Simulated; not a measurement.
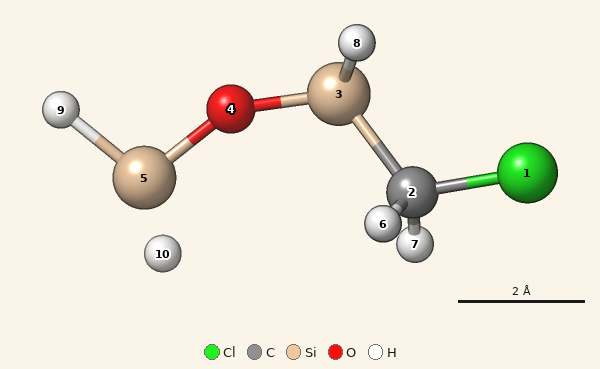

Fig. 1: The structure as given in the input (ball-and-stick view, seen at a tilt; atoms are numbered from 1 in the order of the input). Bond lengths as drawn: C–Cl 1.88 Å, C–H 1.14 to 1.19 Å, C–Si 2.04 Å, H–Si 1.52 to 1.71 Å and O–Si 1.73 to 1.77 Å.

# Molecular dynamics of CH₅ClOSi₂ (part 1 of 4)

System: CH₅ClOSi₂.
Method: UKS BHLYP-D4/6-31G.

It belongs to a series of runs on one base structure; here: dynamics from the last frame of an earlier run. Figures and captions count atoms from 1; the log counts them from 0 in places.

Input file
```yaml
crystal:
  periodic: [false, false, false]
  atoms:
    - { symbol: Cl, position_ang: [-2.695691, -1.494562, -1.924945] }
    - { symbol: C, position_ang: [-1.495359, -0.361415, -1.018191] }
    - { symbol: Si, position_ang: [0.143336, -1.181675, -0.128855] }
    - { symbol: O, position_ang: [1.103721, -0.178134, 0.905009] }
    - { symbol: Si, position_ang: [1.677085, 1.432662, 1.353591] }
    - { symbol: H, position_ang: [-2.114903, 0.245806, -0.20006] }
    - { symbol: H, position_ang: [-1.219397, 0.386767, -1.831892] }
    - { symbol: H, position_ang: [-0.669259, -2.097147, 0.773352] }
    - { symbol: H, position_ang: [2.890336, 1.09037, 2.513868] }
    - { symbol: H, position_ang: [1.978356, 2.426689, -0.026122] }
magnetization:
  spin_polarized: true
basis:
  gaussian: { orbitals: "6-31G" }
hamiltonian:
  xc: { name: BHLYP }
  dispersion: d4
md:
  timestep: 0.5
  n_steps: 392
  ensemble: nvt_langevin
  temperature: 2000.0
  initial_velocities: maxwell_boltzmann
  seed: 726408
  friction: 0.05
```

Command:
```bash
dft run input.yaml --threads 2 --pin off --max-ram 3072MiB --backend cpu --events-out ev --progress --plain --runs-dir out
```

Output
```
Engine: dft, aarch64-unknown-linux-gnu
Functional definition: BHLYP
  parameter a = 0.5
  exchange = (1 - a)*b88_x + a*exact_x
  correlation = lyp_c
840 factors; integrals over basis functions are off by at most 1.9e-4 eV
mean field evaluation 1: about -31427.1768 eV, gradient 3.4e1 eV
mean field evaluation 2: about -31409.5290 eV, gradient 6.9e1 eV
mean field evaluation 4: about -31433.5466 eV, gradient 4.7e0 eV
mean field evaluation 8: about -31433.8191 eV, gradient 6.0e-1 eV
mean field evaluation 16: about -31433.8229 eV, gradient 1.5e-4 eV
mean field evaluation 32: about -31434.4950 eV, gradient 2.5e0 eV
mean field -31434.67651689 eV, -1155.2030548067 hartree, gradient 1.8e-5 eV, S^2 0.922457; 3 other end points of the search recorded, 0 dependent functions left out
the calculation of the forces begins
reference -31434.67671172 eV, -1155.2030619667 hartree; 32, 32 occupied and 35, 35 virtual orbitals, 840 factors
md step     0: t =     0.00 fs  T =  1800.0 K  F+E_penalty+E_count = -31435.02452222 eV  E_kin = 2.326680 eV  (97 SCF iters)
these checks for a lower state are left out or cut short: starts, cluster_reference, orbital_swaps, neighbouring_geometries, increment
840 factors; integrals over basis functions are off by at most 1.9e-4 eV
mean field -31434.69713873 eV, -1155.2038126454 hartree, gradient 2.0e-5 eV, S^2 0.923237; 0 other end points of the search recorded, 0 dependent functions left out
the calculation of the forces begins
reference -31434.69733408 eV, -1155.2038198244 hartree; 32, 32 occupied and 35, 35 virtual orbitals, 840 factors
md step     1: t =     0.50 fs  T =  1546.2 K  F+E_penalty+E_count = -31435.04434238 eV  E_kin = 1.998638 eV  (42 SCF iters, 3 dispersion substeps)
[... from here on the SCF iterations and repeated set-up lines of each step are left out, up to the last step ...]
md step     2: t =     1.00 fs  T =  1750.4 K  F+E_penalty+E_count = -31435.05936796 eV  E_kin = 2.262517 eV  (42 SCF iters, 3 dispersion substeps)
md step     3: t =     1.50 fs  T =  1717.1 K  F+E_penalty+E_count = -31435.09349367 eV  E_kin = 2.219462 eV  (43 SCF iters, 3 dispersion substeps)
md step     4: t =     2.00 fs  T =  1700.9 K  F+E_penalty+E_count = -31435.12646423 eV  E_kin = 2.198535 eV  (43 SCF iters, 3 dispersion substeps)
md step     5: t =     2.50 fs  T =  1981.0 K  F+E_penalty+E_count = -31435.17043912 eV  E_kin = 2.560663 eV  (42 SCF iters, 3 dispersion substeps)
md step     6: t =     3.00 fs  T =  1687.6 K  F+E_penalty+E_count = -31435.22242096 eV  E_kin = 2.181450 eV  (40 SCF iters, 3 dispersion substeps)
md step     7: t =     3.50 fs  T =  1725.6 K  F+E_penalty+E_count = -31435.26749838 eV  E_kin = 2.230485 eV  (40 SCF iters, 3 dispersion substeps)
md step     8: t =     4.00 fs  T =  1579.3 K  F+E_penalty+E_count = -31435.29131218 eV  E_kin = 2.041393 eV  (40 SCF iters, 3 dispersion substeps)
md step     9: t =     4.50 fs  T =  1800.6 K  F+E_penalty+E_count = -31435.28094888 eV  E_kin = 2.327480 eV  (39 SCF iters, 3 dispersion substeps)
md step    10: t =     5.00 fs  T =  1748.3 K  F+E_penalty+E_count = -31435.24324528 eV  E_kin = 2.259797 eV  (39 SCF iters, 3 dispersion substeps)
md step    11: t =     5.50 fs  T =  1483.6 K  F+E_penalty+E_count = -31435.16611201 eV  E_kin = 1.917741 eV  (39 SCF iters, 3 dispersion substeps)
md step    12: t =     6.00 fs  T =  1355.5 K  F+E_penalty+E_count = -31435.05599097 eV  E_kin = 1.752169 eV  (41 SCF iters, 3 dispersion substeps)
md step    13: t =     6.50 fs  T =  1298.6 K  F+E_penalty+E_count = -31434.94647395 eV  E_kin = 1.678581 eV  (40 SCF iters, 3 dispersion substeps)
md step    14: t =     7.00 fs  T =  1191.8 K  F+E_penalty+E_count = -31434.86716521 eV  E_kin = 1.540493 eV  (40 SCF iters, 3 dispersion substeps)
md step    15: t =     7.50 fs  T =  1181.3 K  F+E_penalty+E_count = -31434.85236450 eV  E_kin = 1.526920 eV  (41 SCF iters, 3 dispersion substeps)
md step    16: t =     8.00 fs  T =  1083.0 K  F+E_penalty+E_count = -31434.87904836 eV  E_kin = 1.399938 eV  (40 SCF iters, 3 dispersion substeps)
md step    17: t =     8.50 fs  T =  1093.2 K  F+E_penalty+E_count = -31434.91730978 eV  E_kin = 1.413055 eV  (41 SCF iters, 3 dispersion substeps)
md step    18: t =     9.00 fs  T =  1176.9 K  F+E_penalty+E_count = -31434.97132087 eV  E_kin = 1.521231 eV  (40 SCF iters, 3 dispersion substeps)
md step    19: t =     9.50 fs  T =  1322.6 K  F+E_penalty+E_count = -31435.03143998 eV  E_kin = 1.709587 eV  (38 SCF iters, 3 dispersion substeps)
md step    20: t =    10.00 fs  T =  1393.4 K  F+E_penalty+E_count = -31435.05583762 eV  E_kin = 1.801148 eV  (39 SCF iters, 3 dispersion substeps)
md step    21: t =    10.50 fs  T =  1575.6 K  F+E_penalty+E_count = -31435.02264017 eV  E_kin = 2.036594 eV  (40 SCF iters, 3 dispersion substeps)
md step    22: t =    11.00 fs  T =  1394.7 K  F+E_penalty+E_count = -31434.92018124 eV  E_kin = 1.802848 eV  (40 SCF iters, 3 dispersion substeps)
md step    23: t =    11.50 fs  T =  1146.0 K  F+E_penalty+E_count = -31434.77755000 eV  E_kin = 1.481355 eV  (40 SCF iters, 3 dispersion substeps)
md step    24: t =    12.00 fs  T =  1168.9 K  F+E_penalty+E_count = -31434.62130731 eV  E_kin = 1.510880 eV  (41 SCF iters, 3 dispersion substeps)
md step    25: t =    12.50 fs  T =   866.4 K  F+E_penalty+E_count = -31434.48756911 eV  E_kin = 1.119913 eV  (42 SCF iters, 3 dispersion substeps)
md step    26: t =    13.00 fs  T =   786.5 K  F+E_penalty+E_count = -31434.39956166 eV  E_kin = 1.016613 eV  (40 SCF iters, 3 dispersion substeps)
md step    27: t =    13.50 fs  T =   813.1 K  F+E_penalty+E_count = -31434.33978827 eV  E_kin = 1.051029 eV  (40 SCF iters, 3 dispersion substeps)
md step    28: t =    14.00 fs  T =   823.2 K  F+E_penalty+E_count = -31434.27229768 eV  E_kin = 1.064069 eV  (42 SCF iters, 3 dispersion substeps)
md step    29: t =    14.50 fs  T =   761.3 K  F+E_penalty+E_count = -31434.20438131 eV  E_kin = 0.984060 eV  (43 SCF iters, 3 dispersion substeps)
md step    30: t =    15.00 fs  T =   732.3 K  F+E_penalty+E_count = -31434.17383619 eV  E_kin = 0.946579 eV  (42 SCF iters, 3 dispersion substeps)
md step    31: t =    15.50 fs  T =   635.1 K  F+E_penalty+E_count = -31434.20071982 eV  E_kin = 0.820964 eV  (42 SCF iters, 3 dispersion substeps)
md step    32: t =    16.00 fs  T =   670.5 K  F+E_penalty+E_count = -31434.26792674 eV  E_kin = 0.866713 eV  (41 SCF iters, 3 dispersion substeps)
md step    33: t =    16.50 fs  T =   707.2 K  F+E_penalty+E_count = -31434.33871441 eV  E_kin = 0.914136 eV  (43 SCF iters, 3 dispersion substeps)
md step    34: t =    17.00 fs  T =   602.3 K  F+E_penalty+E_count = -31434.41057026 eV  E_kin = 0.778501 eV  (43 SCF iters, 3 dispersion substeps)
md step    35: t =    17.50 fs  T =   593.0 K  F+E_penalty+E_count = -31434.48042810 eV  E_kin = 0.766454 eV  (43 SCF iters, 3 dispersion substeps)
md step    36: t =    18.00 fs  T =   828.9 K  F+E_penalty+E_count = -31434.55000969 eV  E_kin = 1.071392 eV  (41 SCF iters, 3 dispersion substeps)
md step    37: t =    18.50 fs  T =   895.8 K  F+E_penalty+E_count = -31434.63125766 eV  E_kin = 1.157937 eV  (32 SCF iters, 3 dispersion substeps)
md step    38: t =    19.00 fs  T =  1006.4 K  F+E_penalty+E_count = -31434.71159201 eV  E_kin = 1.300891 eV  (33 SCF iters, 3 dispersion substeps)
md step    39: t =    19.50 fs  T =  1134.0 K  F+E_penalty+E_count = -31434.78393608 eV  E_kin = 1.465786 eV  (41 SCF iters, 3 dispersion substeps)
md step    40: t =    20.00 fs  T =  1111.4 K  F+E_penalty+E_count = -31434.85343767 eV  E_kin = 1.436614 eV  (40 SCF iters, 3 dispersion substeps)
md step    41: t =    20.50 fs  T =  1261.7 K  F+E_penalty+E_count = -31434.91304644 eV  E_kin = 1.630825 eV  (40 SCF iters, 3 dispersion substeps)
md step    42: t =    21.00 fs  T =  1219.0 K  F+E_penalty+E_count = -31434.95225178 eV  E_kin = 1.575627 eV  (39 SCF iters, 3 dispersion substeps)
md step    43: t =    21.50 fs  T =  1153.8 K  F+E_penalty+E_count = -31434.97877058 eV  E_kin = 1.491385 eV  (39 SCF iters, 3 dispersion substeps)
md step    44: t =    22.00 fs  T =  1313.1 K  F+E_penalty+E_count = -31434.99599917 eV  E_kin = 1.697249 eV  (39 SCF iters, 3 dispersion substeps)
md step    45: t =    22.50 fs  T =  1348.3 K  F+E_penalty+E_count = -31435.00057355 eV  E_kin = 1.742821 eV  (38 SCF iters, 3 dispersion substeps)
md step    46: t =    23.00 fs  T =  1555.5 K  F+E_penalty+E_count = -31434.99626362 eV  E_kin = 2.010598 eV  (78 SCF iters, 3 dispersion substeps)
md step    47: t =    23.50 fs  T =  1419.6 K  F+E_penalty+E_count = -31434.99979986 eV  E_kin = 1.834962 eV  (40 SCF iters, 3 dispersion substeps)
md step    48: t =    24.00 fs  T =  1566.3 K  F+E_penalty+E_count = -31435.03095754 eV  E_kin = 2.024556 eV  (41 SCF iters, 3 dispersion substeps)
md step    49: t =    24.50 fs  T =  1386.8 K  F+E_penalty+E_count = -31435.06012776 eV  E_kin = 1.792560 eV  (40 SCF iters, 3 dispersion substeps)
md step    50: t =    25.00 fs  T =  1646.2 K  F+E_penalty+E_count = -31435.08587036 eV  E_kin = 2.127829 eV  (39 SCF iters, 3 dispersion substeps)
md step    51: t =    25.50 fs  T =  1637.4 K  F+E_penalty+E_count = -31435.12256319 eV  E_kin = 2.116479 eV  (38 SCF iters, 3 dispersion substeps)
md step    52: t =    26.00 fs  T =  1660.9 K  F+E_penalty+E_count = -31435.16642255 eV  E_kin = 2.146905 eV  (40 SCF iters, 3 dispersion substeps)
md step    53: t =    26.50 fs  T =  1528.7 K  F+E_penalty+E_count = -31435.20705004 eV  E_kin = 1.975956 eV  (39 SCF iters, 3 dispersion substeps)
md step    54: t =    27.00 fs  T =  1666.6 K  F+E_penalty+E_count = -31435.22521517 eV  E_kin = 2.154273 eV  (39 SCF iters, 3 dispersion substeps)
md step    55: t =    27.50 fs  T =  1582.1 K  F+E_penalty+E_count = -31435.20795062 eV  E_kin = 2.045049 eV  (40 SCF iters, 3 dispersion substeps)
md step    56: t =    28.00 fs  T =  1483.2 K  F+E_penalty+E_count = -31435.16357915 eV  E_kin = 1.917221 eV  (40 SCF iters, 3 dispersion substeps)
md step    57: t =    28.50 fs  T =  1278.5 K  F+E_penalty+E_count = -31435.10773648 eV  E_kin = 1.652583 eV  (38 SCF iters, 3 dispersion substeps)
md step    58: t =    29.00 fs  T =  1175.6 K  F+E_penalty+E_count = -31435.05059082 eV  E_kin = 1.519572 eV  (39 SCF iters, 3 dispersion substeps)
md step    59: t =    29.50 fs  T =   979.0 K  F+E_penalty+E_count = -31434.99685717 eV  E_kin = 1.265392 eV  (38 SCF iters, 3 dispersion substeps)
md step    60: t =    30.00 fs  T =   928.8 K  F+E_penalty+E_count = -31434.94234811 eV  E_kin = 1.200605 eV  (39 SCF iters, 3 dispersion substeps)
md step    61: t =    30.50 fs  T =   838.5 K  F+E_penalty+E_count = -31434.90322567 eV  E_kin = 1.083905 eV  (39 SCF iters, 3 dispersion substeps)
md step    62: t =    31.00 fs  T =   938.7 K  F+E_penalty+E_count = -31434.87282633 eV  E_kin = 1.213348 eV  (40 SCF iters, 3 dispersion substeps)
md step    63: t =    31.50 fs  T =  1038.5 K  F+E_penalty+E_count = -31434.84931930 eV  E_kin = 1.342404 eV  (40 SCF iters, 3 dispersion substeps)
md step    64: t =    32.00 fs  T =  1106.3 K  F+E_penalty+E_count = -31434.83877091 eV  E_kin = 1.429960 eV  (39 SCF iters, 3 dispersion substeps)
md step    65: t =    32.50 fs  T =  1070.5 K  F+E_penalty+E_count = -31434.84026074 eV  E_kin = 1.383787 eV  (40 SCF iters, 3 dispersion substeps)
md step    66: t =    33.00 fs  T =  1162.4 K  F+E_penalty+E_count = -31434.85793448 eV  E_kin = 1.502478 eV  (38 SCF iters, 3 dispersion substeps)
md step    67: t =    33.50 fs  T =  1365.4 K  F+E_penalty+E_count = -31434.86060707 eV  E_kin = 1.764864 eV  (39 SCF iters, 3 dispersion substeps)
md step    68: t =    34.00 fs  T =  1288.9 K  F+E_penalty+E_count = -31434.83765492 eV  E_kin = 1.665995 eV  (37 SCF iters, 3 dispersion substeps)
md step    69: t =    34.50 fs  T =  1212.2 K  F+E_penalty+E_count = -31434.79553609 eV  E_kin = 1.566936 eV  (38 SCF iters, 3 dispersion substeps)
md step    70: t =    35.00 fs  T =  1066.7 K  F+E_penalty+E_count = -31434.74672728 eV  E_kin = 1.378838 eV  (38 SCF iters, 3 dispersion substeps)
md step    71: t =    35.50 fs  T =  1236.5 K  F+E_penalty+E_count = -31434.70100254 eV  E_kin = 1.598282 eV  (38 SCF iters, 3 dispersion substeps)
md step    72: t =    36.00 fs  T =   989.0 K  F+E_penalty+E_count = -31434.66002245 eV  E_kin = 1.278344 eV  (39 SCF iters, 3 dispersion substeps)
md step    73: t =    36.50 fs  T =  1090.7 K  F+E_penalty+E_count = -31434.63118170 eV  E_kin = 1.409893 eV  (39 SCF iters, 3 dispersion substeps)
md step    74: t =    37.00 fs  T =  1079.7 K  F+E_penalty+E_count = -31434.62078101 eV  E_kin = 1.395556 eV  (38 SCF iters, 3 dispersion substeps)
md step    75: t =    37.50 fs  T =  1215.7 K  F+E_penalty+E_count = -31434.62831339 eV  E_kin = 1.571358 eV  (38 SCF iters, 3 dispersion substeps)
md step    76: t =    38.00 fs  T =  1272.2 K  F+E_penalty+E_count = -31434.64668765 eV  E_kin = 1.644496 eV  (38 SCF iters, 3 dispersion substeps)
md step    77: t =    38.50 fs  T =  1312.5 K  F+E_penalty+E_count = -31434.69118743 eV  E_kin = 1.696534 eV  (37 SCF iters, 3 dispersion substeps)
md step    78: t =    39.00 fs  T =  1294.1 K  F+E_penalty+E_count = -31434.74874476 eV  E_kin = 1.672756 eV  (37 SCF iters, 3 dispersion substeps)
md step    79: t =    39.50 fs  T =  1457.4 K  F+E_penalty+E_count = -31434.80211786 eV  E_kin = 1.883788 eV  (36 SCF iters, 3 dispersion substeps)
md step    80: t =    40.00 fs  T =  1496.1 K  F+E_penalty+E_count = -31434.86049595 eV  E_kin = 1.933830 eV  (36 SCF iters, 3 dispersion substeps)
md step    81: t =    40.50 fs  T =  1561.8 K  F+E_penalty+E_count = -31434.95916295 eV  E_kin = 2.018831 eV  (36 SCF iters, 3 dispersion substeps)
md step    82: t =    41.00 fs  T =  1794.7 K  F+E_penalty+E_count = -31435.08335336 eV  E_kin = 2.319886 eV  (37 SCF iters, 3 dispersion substeps)
md step    83: t =    41.50 fs  T =  1783.4 K  F+E_penalty+E_count = -31435.16933790 eV  E_kin = 2.305269 eV  (37 SCF iters, 3 dispersion substeps)
md step    84: t =    42.00 fs  T =  1844.5 K  F+E_penalty+E_count = -31435.17394757 eV  E_kin = 2.384205 eV  (37 SCF iters, 3 dispersion substeps)
md step    85: t =    42.50 fs  T =  1784.8 K  F+E_penalty+E_count = -31435.12176935 eV  E_kin = 2.307093 eV  (37 SCF iters, 3 dispersion substeps)
md step    86: t =    43.00 fs  T =  1857.8 K  F+E_penalty+E_count = -31435.05088959 eV  E_kin = 2.401390 eV  (36 SCF iters, 3 dispersion substeps)
md step    87: t =    43.50 fs  T =  1808.3 K  F+E_penalty+E_count = -31434.97063900 eV  E_kin = 2.337429 eV  (78 SCF iters, 3 dispersion substeps)
md step    88: t =    44.00 fs  T =  1972.5 K  F+E_penalty+E_count = -31434.86882036 eV  E_kin = 2.549601 eV  (37 SCF iters, 3 dispersion substeps)
md step    89: t =    44.50 fs  T =  1819.0 K  F+E_penalty+E_count = -31434.73458860 eV  E_kin = 2.351244 eV  (38 SCF iters, 3 dispersion substeps)
md step    90: t =    45.00 fs  T =  2086.0 K  F+E_penalty+E_count = -31434.60787312 eV  E_kin = 2.696343 eV  (39 SCF iters, 3 dispersion substeps)
md step    91: t =    45.50 fs  T =  1950.0 K  F+E_penalty+E_count = -31434.48379986 eV  E_kin = 2.520597 eV  (40 SCF iters, 3 dispersion substeps)
md step    92: t =    46.00 fs  T =  1737.9 K  F+E_penalty+E_count = -31434.37082030 eV  E_kin = 2.246426 eV  (41 SCF iters, 3 dispersion substeps)
md step    93: t =    46.50 fs  T =  1930.9 K  F+E_penalty+E_count = -31434.29778348 eV  E_kin = 2.495888 eV  (41 SCF iters, 3 dispersion substeps)
md step    94: t =    47.00 fs  T =  1917.6 K  F+E_penalty+E_count = -31434.25570706 eV  E_kin = 2.478648 eV  (41 SCF iters, 3 dispersion substeps)
md step    95: t =    47.50 fs  T =  1971.2 K  F+E_penalty+E_count = -31434.23998483 eV  E_kin = 2.548002 eV  (42 SCF iters, 3 dispersion substeps)
md step    96: t =    48.00 fs  T =  1734.6 K  F+E_penalty+E_count = -31434.25984112 eV  E_kin = 2.242170 eV  (43 SCF iters, 3 dispersion substeps)
md step    97: t =    48.50 fs  T =  1676.6 K  F+E_penalty+E_count = -31434.30803900 eV  E_kin = 2.167111 eV  (41 SCF iters, 3 dispersion substeps)
md step    98: t =    49.00 fs  T =  1649.7 K  F+E_penalty+E_count = -31434.39543826 eV  E_kin = 2.132401 eV  (41 SCF iters, 3 dispersion substeps)
```

The BHLYP-D4/6-31G dynamics run behind this (10 atoms in its input) took 42 min (wall time) on 2 threads of Arm Neoverse N1, with a peak memory of 0.28 GiB. The host was shared, so the time is rough. The program was a development build.
